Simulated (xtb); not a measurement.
# Frequency calculation of CH3CuN2

CH3CuN2 (Cu(NH3)(CN)), computed with GFN1-xTB (xtb 6.7.1 later snapshot).

The geometry was optimised with GFN1-xTB.

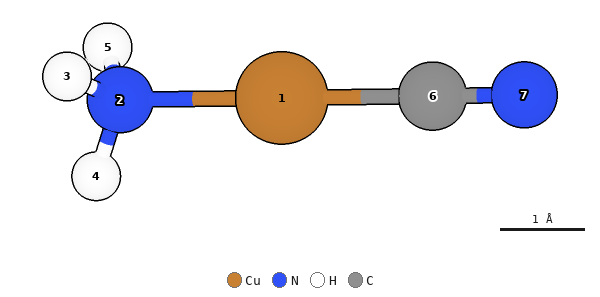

**Figure 1.** The input geometry (ball-and-stick view, seen at a tilt; atoms are numbered from 1 in the order of the input). Sticks mark near contacts. Bond lengths as drawn: Cu–N 2.04 Å, C–Cu 1.90 Å, C–N 1.16 Å and H–N 1.01 Å.

## Input (input.xyz)
```
7

Cu     0.00250     0.00468    -0.61658
N     -0.00263    -0.01474     1.41977
H     -0.18696     0.89951     1.80506
H      0.88263    -0.31836     1.79711
H     -0.70690    -0.63564     1.78958
C      0.00541     0.02518    -2.51894
N      0.00595     0.03936    -3.67600
```

## File .CHRG
```
0
```

## File .UHF
```
0
```

## File input.inp
```
$hess
   sccacc=1
$end
```

Machine: 1 thread of Arm Neoverse V1, 24 GiB of memory available, shared host.

Launch command:
```bash
xtb input.xyz --hess --gfn 1 --input input.inp --parallel 1 > out.txt
```

## Output
```
* xtb version 6.7.1
   ID    Z sym.   atoms
    1   29 Cu     1
    2    7 N      2, 7
    3    1 H      3-5
    4    6 C      6

           -------------------------------------------------
          |                Calculation Setup                |
           -------------------------------------------------

          program call               : xtb input.xyz --hess --gfn 1 --input input.inp --parallel 1
          coordinate file            : input.xyz
          omp threads                :                     1

           -------------------------------------------------
          |                 G F N 1 - x T B                 |
           -------------------------------------------------

      * Hamiltonian:
        H0-scaling (s, p, d)           1.850000    2.250000    2.000000
        zeta-weighting                 0.000000
      * Dispersion:
        s8                             2.400000
        a1                             0.630000
        a2                             5.000000
        s9                             0.000000
      * Repulsion:
        kExp                           1.500000
        rExp                           1.000000
      * Coulomb:
        alpha                          2.000000
        third order                    atomic
        anisotropic                    false
      * Halogen bond correction:
        rad-scale                      1.300000
        damping                        0.440000

          ...................................................
          :                      SETUP                      :
          :.................................................:
          :  # basis functions                  28          :
          :  # atomic orbitals                  27          :
          :  # shells                           15          :
          :  # electrons                        28          :
          :  # halogen bonds                     0          :
          :  max. iterations                   250          :
          :  Hamiltonian                  GFN1-xTB          :
          :  restarted?                      false          :
          :  GBSA solvation                  false          :
          :  PC potential                    false          :
          :  electronic temp.          300.0000000     K    :
          :  accuracy                    1.0000000          :
          :  -> integral cutoff          0.2500000E+02      :
          :  -> integral neglect         0.1000000E-07      :
          :  -> SCF convergence          0.1000000E-05 Eh   :
          :  -> wf. convergence          0.2000000E-04 e    :
          :  Broyden damping             0.4000000          :
          :  net charge                          0          :
          :  unpaired electrons                  0          :
          ...................................................

 iter      E             dE          RMSdq      gap      omega  full diag
   1    -14.7244904 -0.147245E+02  0.910E+00    4.88       0.0  T
   2    -14.7451661 -0.206757E-01  0.550E+00    4.83       1.0  T
   3    -14.7427064  0.245971E-02  0.126E+00    4.80       1.0  T
   4    -14.7464063 -0.369989E-02  0.354E-01    4.77       1.0  T
   5    -14.7469275 -0.521257E-03  0.248E-02    4.79       1.5  T
   6    -14.7469293 -0.180232E-05  0.746E-03    4.79       5.1  T
   7    -14.7469294 -0.872093E-07  0.160E-03    4.79      23.6  T
   8    -14.7469294 -0.102024E-07  0.720E-05    4.79     525.2  T
   9    -14.7469294 -0.283507E-11  0.572E-05    4.79     661.3  T

   *** convergence criteria satisfied after 9 iterations ***

         #    Occupation            Energy/Eh            Energy/eV
      -------------------------------------------------------------
         1        2.0000           -0.8232529             -22.4019
       ...           ...                  ...                  ...
         8        2.0000           -0.4506816             -12.2637
         9        2.0000           -0.4267428             -11.6123
        10        2.0000           -0.4200465             -11.4300
        11        2.0000           -0.4200464             -11.4300
        12        2.0000           -0.4175932             -11.3633
        13        2.0000           -0.4175930             -11.3633
        14        2.0000           -0.3978657             -10.8265 (HOMO)
        15                         -0.2217353              -6.0337 (LUMO)
        16                         -0.2217349              -6.0337
        17                         -0.2071311              -5.6363
        18                         -0.1310603              -3.5663
        19                         -0.1310549              -3.5662
       ...                                ...                  ...
        27                          1.1220006              30.5312
      -------------------------------------------------------------
                  HL-Gap            0.1761304 Eh            4.7928 eV
             Fermi-level           -0.3098005 Eh           -8.4301 eV

 SCC (total)                   0 d,  0 h,  0 min,  0.004 sec
 SCC setup                      ...        0 min,  0.000 sec (  1.782%)
 Dispersion                     ...        0 min,  0.000 sec (  0.826%)
 classical contributions        ...        0 min,  0.000 sec (  0.170%)
 integral evaluation            ...        0 min,  0.001 sec ( 23.243%)
 iterations                     ...        0 min,  0.001 sec ( 35.523%)
 molecular gradient             ...        0 min,  0.001 sec ( 35.104%)
 printout                       ...        0 min,  0.000 sec (  3.038%)

         :::::::::::::::::::::::::::::::::::::::::::::::::::::
         ::                     SUMMARY                     ::
         :::::::::::::::::::::::::::::::::::::::::::::::::::::
         :: total energy             -14.593384862255 Eh    ::
         :: gradient norm              0.000049632311 Eh/a0 ::
         :: HOMO-LUMO gap              4.792751860259 eV    ::
         ::.................................................::
         :: SCC energy               -14.746929436556 Eh    ::
         :: -> electrostatic           0.035306729701 Eh    ::
         :: repulsion energy           0.155220071195 Eh    ::
         :: dispersion energy         -0.001675496894 Eh    ::
         :: halogen bond corr.         0.000000000000 Eh    ::
         :: add. restraining           0.000000000000 Eh    ::
         :: total charge              -0.000000000000 e     ::
         :::::::::::::::::::::::::::::::::::::::::::::::::::::

           -------------------------------------------------
          |                Numerical Hessian                |
           -------------------------------------------------
step length          :   0.00500
SCC accuracy         :   1.00000
Hessian scale factor :   1.00000
frozen atoms in %    :   0.00000    0
RMS gradient         :   0.00005
estimated CPU  time      0.00 min

writing file <hessian>, containing the non-mass-weighted Hessian matrix in atomic units (Eₕ/Bohr²).

 projected vibrational frequencies (cm⁻¹)
eigval :       -0.00    -0.00    -0.00     0.00     0.00     0.00
eigval :       60.21    60.22   244.66   244.66   320.93   423.95
eigval :      423.98   467.04  1255.19  1592.55  1592.59  2271.49
eigval :     3463.73  3547.40  3547.49
           -------------------------------------------------
          |                Property Printout                |
           -------------------------------------------------

    * Orbital Energies and Occupations

         #    Occupation            Energy/Eh            Energy/eV
      -------------------------------------------------------------
         1        2.0000           -0.8232537             -22.4019
         2        2.0000           -0.6965368             -18.9537
         3        2.0000           -0.6108789             -16.6229
         4        2.0000           -0.6108739             -16.6227
         5        2.0000           -0.5269178             -14.3382
         6        2.0000           -0.5029946             -13.6872
         7        2.0000           -0.4506815             -12.2637
         8        2.0000           -0.4506815             -12.2637
         9        2.0000           -0.4267426             -11.6123
        10        2.0000           -0.4200463             -11.4300
        11        2.0000           -0.4200462             -11.4300
        12        2.0000           -0.4175930             -11.3633
        13        2.0000           -0.4175928             -11.3633
        14        2.0000           -0.3978655             -10.8265 (HOMO)
        15                         -0.2217352              -6.0337 (LUMO)
        16                         -0.2217347              -6.0337
        17                         -0.2071317              -5.6363
        18                         -0.1310607              -3.5663
        19                         -0.1310553              -3.5662
        20                         -0.0606513              -1.6504
        21                         -0.0548840              -1.4935
        22                         -0.0548522              -1.4926
        23                          0.2034648               5.5366
        24                          0.2034871               5.5372
        25                          0.6388721              17.3846
       ...                                ...                  ...
        27                          1.1220007              30.5312
      -------------------------------------------------------------
                  HL-Gap            0.1761303 Eh            4.7928 eV
             Fermi-level           -0.3098004 Eh           -8.4301 eV

  Mulliken/CM5 charges         n(s)   n(p)   n(d)
     1      0.03059  0.17098   0.656  0.428  9.886
     2     -0.43546 -1.06988   1.466  3.969  0.000
     3      0.22393  0.40833   0.776  0.000  0.000
     4      0.22393  0.40834   0.776  0.000  0.000
     5      0.22393  0.40833   0.776  0.000  0.000
     6      0.04831  0.11330   1.196  2.756  0.000
     7     -0.31522 -0.43940   1.679  3.636  0.000

Wiberg/Mayer (AO) data.
largest (>0.10) Wiberg bond orders for each atom

 ---------------------------------------------------------------------------
     #   Z sym  total        # sym  WBO       # sym  WBO       # sym  WBO
 ---------------------------------------------------------------------------
     1  29      1.535 --     6      0.948     2      0.424     7      0.133
     2   7      3.255 --     3      0.940     5      0.940     4      0.940
                             1      0.424
     3   1      0.956 --     2      0.940
     4   1      0.956 --     2      0.940
     5   1      0.956 --     2      0.940
     6   6      3.824 --     7      2.862     1      0.948
     7   7      2.997 --     6      2.862     1      0.133
 ---------------------------------------------------------------------------

Topologies differ in total number of bonds
Writing topology from bond orders to xtbtopo.mol

 dipole moment from electron density (au)
     X       Y       Z
  -0.0082  -0.0467   4.4827  total (Debye):   11.395

           -------------------------------------------------
          |               Frequency Printout                |
           -------------------------------------------------
 projected vibrational frequencies (cm⁻¹)
eigval :       -0.00    -0.00    -0.00     0.00     0.00     0.00
eigval :       60.21    60.22   244.66   244.66   320.93   423.95
eigval :      423.98   467.04  1255.19  1592.55  1592.59  2271.49
eigval :     3463.73  3547.40  3547.49
 reduced masses (amu)
    1:      2.18    2:      1.95    3:      6.03    4:     12.08    5:      4.77    6:     12.68
    7:      5.55    8:      5.55    9:     11.46   10:     11.46   11:      5.29   12:      1.16
   13:      1.16   14:     15.40   15:      1.17   16:      1.06   17:      1.06   18:     12.82
   19:      1.03   20:      1.09   21:      1.09
Molecule has the following symmetry elements: (C3) 3*(sigma)
It seems to be the C3v point group
 IR intensities (km·mol⁻¹)
    1:     11.39    2:      6.18    3:     10.64    4:      7.15    5:      7.12    6:      2.72
    7:      0.29    8:      0.29    9:      2.13   10:      2.13   11:      0.02   12:    164.26
   13:    164.27   14:     18.06   15:    371.68   16:     62.15   17:     62.15   18:     13.51
   19:     22.96   20:      5.06   21:      5.06
 Raman intensities (Ä⁴*amu⁻¹)
    1:      0.00    2:      0.00    3:      0.00    4:      0.00    5:      0.00    6:      0.00
    7:      0.00    8:      0.00    9:      0.00   10:      0.00   11:      0.00   12:      0.00
   13:      0.00   14:      0.00   15:      0.00   16:      0.00   17:      0.00   18:      0.00
   19:      0.00   20:      0.00   21:      0.00
 output can be read by thermo (or use thermo option).
 writing <g98.out> molden fake output.
 recommended (thermochemical) frequency scaling factor: 1.0
           -------------------------------------------------
          |             Thermodynamic Functions             |
           -------------------------------------------------

c3v symmetry found (for desy threshold:  0.10E+00) used in thermo

          ...................................................
          :                      SETUP                      :
          :.................................................:
          :  # frequencies                          15      :
          :  # imaginary freq.                       0      :
          :  linear?                             false      :
          :  only rotor calc.                    false      :
          :  symmetry                              c3v      :
          :  rotational number                       3      :
          :  scaling factor                  1.0000000      :
          :  rotor cutoff                   50.0000000 cm⁻¹ :
          :  imag. cutoff                  -20.0000000 cm⁻¹ :
          :.................................................:

    mode    ω/cm⁻¹     T·S(HO)/kcal·mol⁻¹    T·S(FR)/kcal·mol⁻¹   T·S(vib)
   ------------------------------------------------------------------------
       1     60.21    -1.32681 ( 67.78%)    -1.00098 ( 32.22%)    -1.22182
       2     60.22    -1.32676 ( 67.78%)    -1.00095 ( 32.22%)    -1.22180
       3    244.66    -0.52735 ( 99.83%)    -0.58604 (  0.17%)    -0.52746
       4    244.66    -0.52735 ( 99.83%)    -0.58604 (  0.17%)    -0.52745
   ------------------------------------------------------------------------

   temp. (K)  partition function   enthalpy   heat capacity  entropy
                                   cal/mol     cal/K/mol   cal/K/mol   J/K/mol
 298.15  VIB   61.5                 2418.047     12.932     15.592
         ROT  0.101E+05              888.727      2.981     21.299
         INT  0.620E+06             3306.774     15.913     36.892
         TR   0.337E+26             1481.212      4.968     39.908
         TOT                        4787.9866    20.8806    76.8000   321.3314

       T/K    H(0)-H(T)+PV         H(T)/Eh          T*S/Eh         G(T)/Eh
   ------------------------------------------------------------------------
    298.15    0.763014E-02    0.520911E-01    0.364902E-01    0.156009E-01
   ------------------------------------------------------------------------

         :::::::::::::::::::::::::::::::::::::::::::::::::::::
         ::                  THERMODYNAMIC                  ::
         :::::::::::::::::::::::::::::::::::::::::::::::::::::
         :: total free energy         -14.577783931824 Eh   ::
         ::.................................................::
         :: total energy              -14.593384862263 Eh   ::
         :: zero point energy           0.044460965246 Eh   ::
         :: G(RRHO) w/o ZPVE           -0.028860034807 Eh   ::
         :: G(RRHO) contrib.            0.015600930438 Eh   ::
         :::::::::::::::::::::::::::::::::::::::::::::::::::::

           -------------------------------------------------
          | TOTAL ENERGY              -14.593384862263 Eh   |
          | TOTAL ENTHALPY            -14.541293754718 Eh   |
          | TOTAL FREE ENERGY         -14.577783931824 Eh   |
          | GRADIENT NORM               0.000049547661 Eh/α |
          | HOMO-LUMO GAP               4.792750657749 eV   |
           -------------------------------------------------

------------------------------------------------------------------------
------------------------------------------------------------------------
 total:
 *  cpu-time:     0 d,  0 h,  0 min,  0.131 sec
 * ratio c/w:     1.000 speedup
 SCF:
 *  cpu-time:     0 d,  0 h,  0 min,  0.004 sec
 * ratio c/w:     1.000 speedup
 analytical hessian:
 *  cpu-time:     0 d,  0 h,  0 min,  0.121 sec
 * ratio c/w:     1.000 speedup
```

## File vibspectrum
```
$vibrational spectrum
#  mode     symmetry     wave number   IR intensity    selection rules
#                         cm**(-1)      (km*mol⁻¹)        IR
     1                      -0.00         0.00000          -
     2                      -0.00         0.00000          -
     3                      -0.00         0.00000          -
     4                       0.00         0.00000          -
     5                       0.00         0.00000          -
     6                       0.00         0.00000          -
     7        a             60.21         0.28710         YES
     8        a             60.22         0.28708         YES
     9        a            244.66         2.12585         YES
    10        a            244.66         2.12895         YES
    11        a            320.93         0.02038         YES
    12        a            423.95       164.26182         YES
    13        a            423.98       164.27032         YES
    14        a            467.04        18.05799         YES
    15        a           1255.19       371.67605         YES
    16        a           1592.55        62.14957         YES
    17        a           1592.59        62.14669         YES
    18        a           2271.49        13.50894         YES
    19        a           3463.73        22.96245         YES
    20        a           3547.40         5.06047         YES
    21        a           3547.49         5.06393         YES
$end
```

## Standard error
```
normal termination of xtb
```

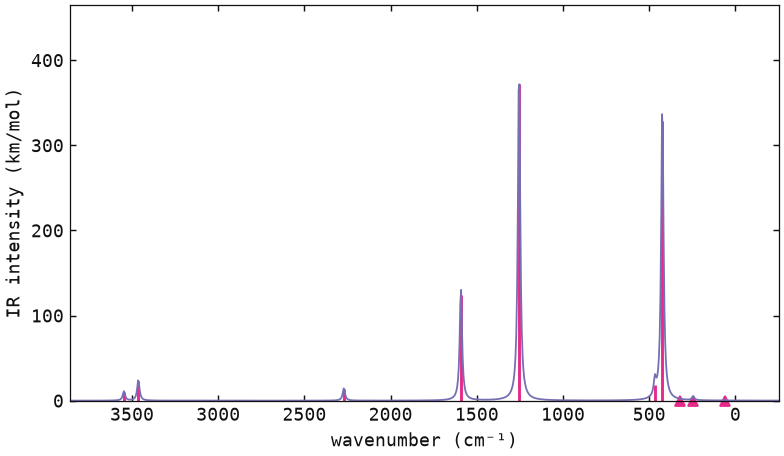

**Figure 2.** Harmonic infrared spectrum, unscaled: sticks (degenerate modes added up, dark ones marked on the axis) with a Lorentzian envelope of 16 cm⁻¹ full width, scaled to the tallest stick. 15 modes from 60 to 3547 cm⁻¹, none imaginary. The strongest line is at 1255 cm⁻¹ (372 km/mol). All modes, in cm⁻¹ (km/mol): 60 (0.3), 60 (0.3), 245 (2.1), 245 (2.1), 321 (0.0), 424 (164), 424 (164), 467 (18.1), 1255 (372), 1593 (62), 1593 (62), 2271 (13.5), 3464 (23), 3547 (5.1), 3547 (5.1).

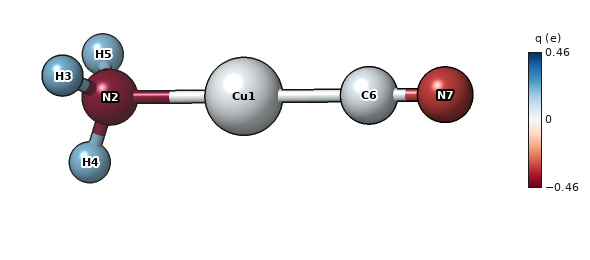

**Figure 3.** Mulliken charges, as the colour of each atom (ball-and-stick view, seen at a tilt; atoms are numbered from 1 in the order of the input). By element: Cu +0.03, N −0.44 to −0.32, H +0.22 and C +0.05 e.

## Summary

```tsv
quantity	value
outcome	converged
electrons treated	28
total energy	−14.593385 hartree
dispersion energy	−0.001675 hartree
basis functions	28
HOMO	−10.83 eV
LUMO	−6.03 eV
zero-point energy	0.044461 hartree
dipole moment	11.39 D
wavenumbers, lowest and highest	60 and 3547 cm⁻¹
peak memory	0.073 GiB
```

## Notes

Settings chosen away from the usual ones: method = gfn1-xtb; task = frequencies; x = {"hess_scc_accuracy": 1}; geo = {"prev": "A"}.
